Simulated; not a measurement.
# Mg₄O₄F: single-point calculation

The run: single-point calculation of Mg₄O₄F (slab, 9 atoms in the cell). Method and program: DFT, PBE, dispersion d3bj, plane waves, PAW, PAW set soft_1.

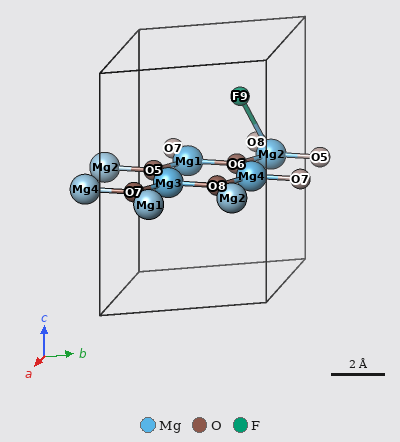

Fig. 1: The structure as given in the input (ball-and-stick view of the cell of the calculation, with the vacuum cut short, seen slightly off an axis; neighbours outside the cell are drawn fainter; atoms are numbered from 1 in the order of the input). An atom can appear more than once, as a periodic image.

## Input file
```yaml
crystal:
  lattice:
    - [6.5890342344, 0.0, 0.0]
    - [-3.2945171172, 5.7062710334, 0.0]
    - [0.0, 0.0, 17.3]
  atoms:
    - { symbol: Mg, position: [0.1666666667, 0.3333333333, 0.2312138728] }
    - { symbol: Mg, position: [0.1666666667, 0.8333333333, 0.2312138728] }
    - { symbol: Mg, position: [0.6666666667, 0.3333333333, 0.2312138728] }
    - { symbol: Mg, position: [0.6666666667, 0.8333333333, 0.2312138728] }
    - { symbol: O, position: [0.3333333333, 0.1666666667, 0.2312138728] }
    - { symbol: O, position: [0.3333333333, 0.6666666667, 0.2312138728] }
    - { symbol: O, position: [0.8333333333, 0.1666666667, 0.2312138728] }
    - { symbol: O, position: [0.8333333333, 0.6666666667, 0.2312138728] }
    - { symbol: F, position: [0.25, 0.6666666667, 0.3757225434], spin: 1.0 }
basis:
  ecutwfc: 420
kpoints:
  mp_grid: { grid: [6, 6, 1] }
hamiltonian:
  xc: pbe
  pseudopotentials: { kind: paw, paw: { folder: soft_1 } }
  dispersion: d3bj
scf:
  occupations: { method: gaussian, width: 0.05 }
  mixing: { algorithm: anderson, beta: 1.5, ndim: 1, preconditioner: none }
  max_iter: 75
output:
  forces: true
  eigenvalues: true
magnetization:
  spin_polarized: true
efield:
  axis: 3
  dipole_correction: true
  ramp_width: 0.04
```

Launched with:
```bash
dft run input.yaml --threads 1 --pin off --max-ram 3072MiB --backend cpu --events-out ev --progress --plain --runs-dir out
```

## What the program printed
```
Error: invalid value for `scf.mixing.beta`: must be finite and in (0, 1]; got 1.5
```

## What the run reported

- outcome: refused by the program
- hardware: 1 thread of AMD EPYC (Zen 5), 32 GiB of memory available, shared host

This input holds a deliberate fault: mixing far too strong (`scf.mixing`). Undamped mixing lets the charge slosh. The program refused the input: “invalid value for `scf.mixing.beta`: must be finite and in (0, 1]; got 1.5”

The run behind this (9 atoms in its input) lasted 0.02 s of wall time on one thread of AMD EPYC 9R45 (Zen 5). The machine was shared, and the program was a development build.
